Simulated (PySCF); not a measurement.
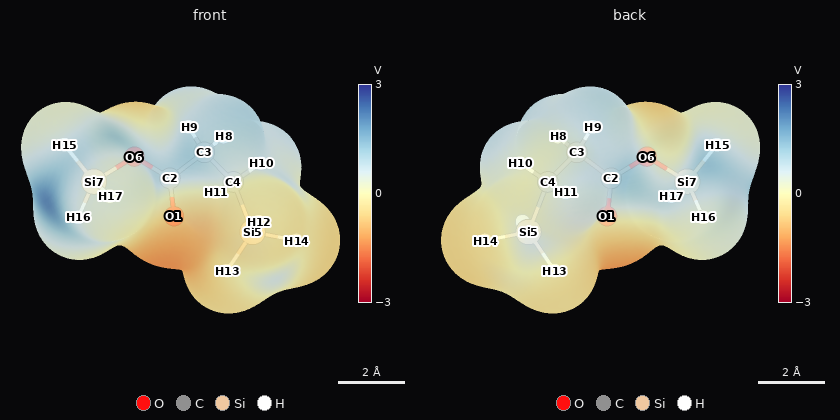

C3H10O2Si2 (SMILES O=C(CC[SiH3])O[SiH3]). The molecular electrostatic potential painted on the density surface at 0.002 e/bohr³, seen from the front and from behind; the colour scale runs from red (negative) to blue (positive).

Geometry: GFN2-xTB, NEB image 0 of 0 to 8.

Computed with PBE0/pcSseg-1, SCF density, gas phase, non-relativistic in PySCF 2.14.0.

The calculation's input:

```
{"job": {"kind": "nmr", "xc": "PBE0", "basis": "pcSseg-1", "pop": false}, "charge": 0, "multiplicity": 1}
O      0.415700     0.763200    -0.351300
C      0.627100    -0.101900     0.465600
C     -0.457900    -0.848500     1.178000
C     -1.730600    -0.865900     0.344500
Si    -2.189700     0.859500    -0.343600
O      1.853800    -0.441400     0.805300
Si     3.156300     0.338300     0.103800
H     -0.635200    -0.314900     2.117900
H     -0.098100    -1.849100     1.431400
H     -2.542000    -1.259200     0.955900
H     -1.601400    -1.560700    -0.485900
H     -1.798800     1.910800     0.592600
H     -1.760700     1.062600    -1.719600
H     -3.666300     0.851500    -0.362100
H      4.206200    -0.396400     0.794400
H      3.119700     0.111400    -1.334600
H      3.094800     1.752600     0.447000
```

Command:

```sh
OMP_NUM_THREADS=1 python probes_run.py task.json out
```

> Describe the electrostatic potential map.

The most negative region (about −1.3 V, or −30 kcal/mol for a unit charge) lies over O1, the most positive (about +2.0 V, or +46 kcal/mol for a unit charge) over Si7. O1 is a likely acceptor of a hydrogen bond.

Timing: the PBE0/pcSseg-1 NMR shielding run behind this (17 atoms in its input) took 27 s of wall time on one thread of AMD EPYC 9R14, with a peak memory of 0.82 GiB. The host was shared with other jobs.
